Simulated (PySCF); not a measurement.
# CH$_{6}$FNSi: NMR shielding calculation

The run: NMR shielding calculation of CH$_{6}$FNSi, SMILES CN[SiH2]F. Method and program: GIAO X3LYP/pcseg-1 NMR shielding, non-relativistic, gas phase (PySCF 2.14.0).

The geometry comes from this level: GFN2-xTB. It belongs to a series of runs on one base structure; here: X3LYP/pcseg-1; aux def2-universal-jkfit. Figures and captions count atoms from 1; the log counts them from 0 in places.

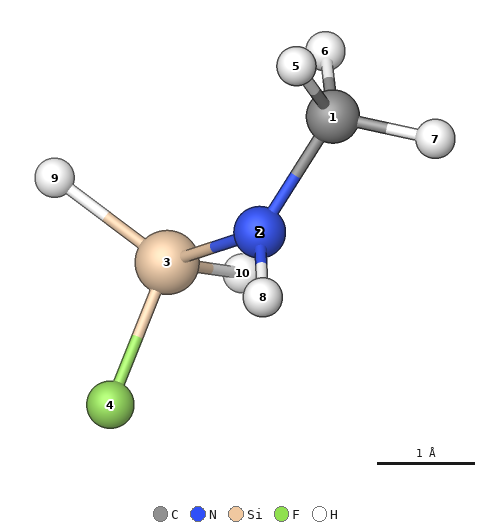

*The input geometry (ball-and-stick view, seen at a tilt; atoms are numbered from 1 in the order of the input).*

Bond lengths as drawn: C–H 1.09 Å, C–N 1.44 Å, F–Si 1.61 Å, H–N 1.01 Å, H–Si 1.46 Å and N–Si 1.70 Å.

## The input
```
{"job": {"kind": "nmr", "xc": "X3LYP", "basis": "pcseg-1", "pop": false, "scf": {"aux": "def2-universal-jkfit"}}, "charge": 0, "multiplicity": 1}
C     -1.426201    -0.151688    -0.011138
N     -0.142283     0.370362    -0.398943
Si     1.375659    -0.084095     0.226894
F      2.395825     0.856281    -0.586934
H     -2.054609     0.622275     0.441326
H     -1.283881    -0.945633     0.717928
H     -1.960510    -0.566109    -0.871273
H     -0.201940     1.111785    -1.078412
H      1.563172     0.249471     1.635037
H      1.743651    -1.457995    -0.097013
```

The first line tells a small driver script what to run in PySCF; the rest is the geometry in Å.

Run as:
```bash
OMP_NUM_THREADS=1 python <driver script> task.json out
```

## Log
```
final grid: 77968 points
cycle   1  E = -485.6620755440  dE =  2.411e-01  |g| = 5.763e-01  |ddm| = 2.999e+00
cycle   2  E = -485.5917725917  dE =  7.030e-02  |g| = 8.688e-01  |ddm| = 1.179e+00
cycle   3  E = -485.7245487445  dE = -1.328e-01  |g| = 4.026e-02  |ddm| = 6.996e-01
cycle   4  E = -485.7247611539  dE = -2.124e-04  |g| = 2.330e-02  |ddm| = 4.737e-02
cycle   5  E = -485.7248747091  dE = -1.136e-04  |g| = 5.338e-03  |ddm| = 2.395e-02
cycle   6  E = -485.7248801241  dE = -5.415e-06  |g| = 1.960e-03  |ddm| = 6.254e-03
cycle   7  E = -485.7248809520  dE = -8.279e-07  |g| = 1.556e-04  |ddm| = 1.478e-03
cycle   8  E = -485.7248809579  dE = -5.878e-09  |g| = 2.794e-05  |ddm| = 1.941e-04
cycle   9  E = -485.7248809581  dE = -2.143e-10  |g| = 5.831e-06  |ddm| = 4.770e-05
converged SCF energy = -485.7248809581

GIAO shielding tensors (ppm)
atom      isotropic    diamagn.    paramagn.     s11        s22        s33       span
  0 C      164.661     241.260     -76.599    138.544    162.141    193.298     54.754
  1 N      255.604     320.100     -64.496    200.319    266.102    300.390    100.071
  2 Si     367.531     878.158    -510.627    329.769    372.681    400.143     70.374
  3 F      381.806     466.926     -85.120    332.133    388.455    424.829     92.695
  4 H       28.905      28.047       0.859     23.568     27.248     35.900     12.331
  5 H       29.522      29.486       0.036     25.594     27.754     35.218      9.624
  6 H       28.907      27.987       0.920     23.597     27.235     35.889     12.293
  7 H       32.071      32.567      -0.496     22.678     31.411     42.124     19.446
  8 H       26.585      29.667      -3.082     23.349     24.417     31.988      8.639
  9 H       26.608      29.685      -3.077     23.369     24.444     32.010      8.641
```

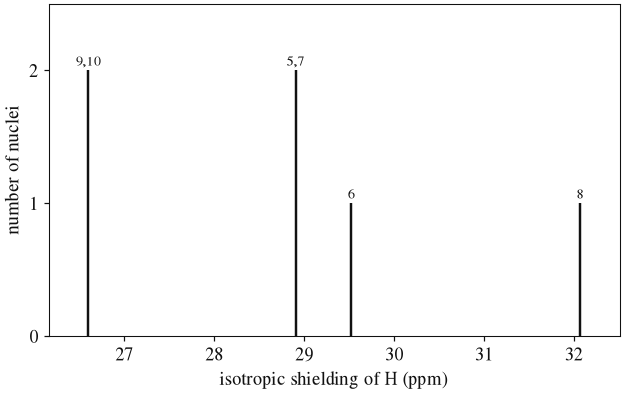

*Isotropic shieldings of the hydrogen nuclei in this fixed geometry, labelled by atom number; shielding grows to the right, so chemical shift grows to the left.*

The least shielded is H9 (26.6 ppm), the most shielded H8 (32.1 ppm).

## Key numbers

- outcome: converged
- total energy: −485.724881 hartree
- HOMO: −6.65 eV
- LUMO: 0.04 eV
- dipole moment: 2.27 D
- isotropic shielding, C: 164.7 ppm
- isotropic shielding, N: 255.6 ppm
- isotropic shielding, Si: 367.5 ppm
- isotropic shielding, F: 381.8 ppm
- isotropic shielding, H: 26.6 to 32.1 ppm
- hardware: 1 CPU thread, shared host
- wall time: 3.2 s
- peak memory: 0.45 GiB

Settings chosen away from the usual ones: X3LYP/pcseg-1; aux def2-universal-jkfit.

Hardware used: one thread of Arm Neoverse V2. The machine was shared with other jobs.
